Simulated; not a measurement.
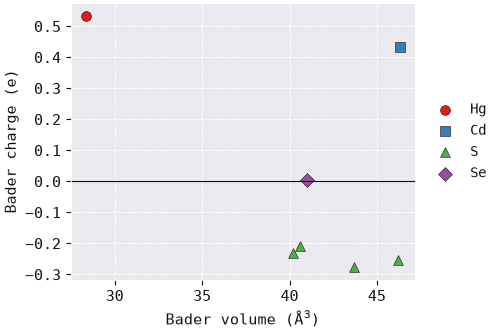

Bader charges of the atoms (positive: electrons lost), against the volumes of their basins.

The material is CdHgSeS4 (defect cell), 7 atoms in the cell.

Method: DFT with a composed functional (0.3 B88 + 0.7 rPW86 exchange, LYP correlation), PAW plane waves, no spin polarisation, 4×2×2 k mesh, 420 eV cutoff, cold smearing of 0.048 eV.

**What are the charges by element?**

The Bader charges are Hg +0.53 e, Cd +0.43 e, Se 0.00 e and S from −0.28 to −0.21 e. Summed over the cell, Hg gives up most (0.5 e) and S takes most (1.0 e).

**Which atoms take the most room?**

Cd has the largest basins, 46.3 Å³ on average, and Hg the smallest, 28.4 Å³.

The atoms aren't at rest in this cell (largest force 1.4 eV/Å), so the relaxed material can differ. Spin-orbit coupling is left out, which matters for Hg.

The run behind this (7 atoms in its input) needed 62 s of wall time on one thread (processor not recorded). The program was a development build.
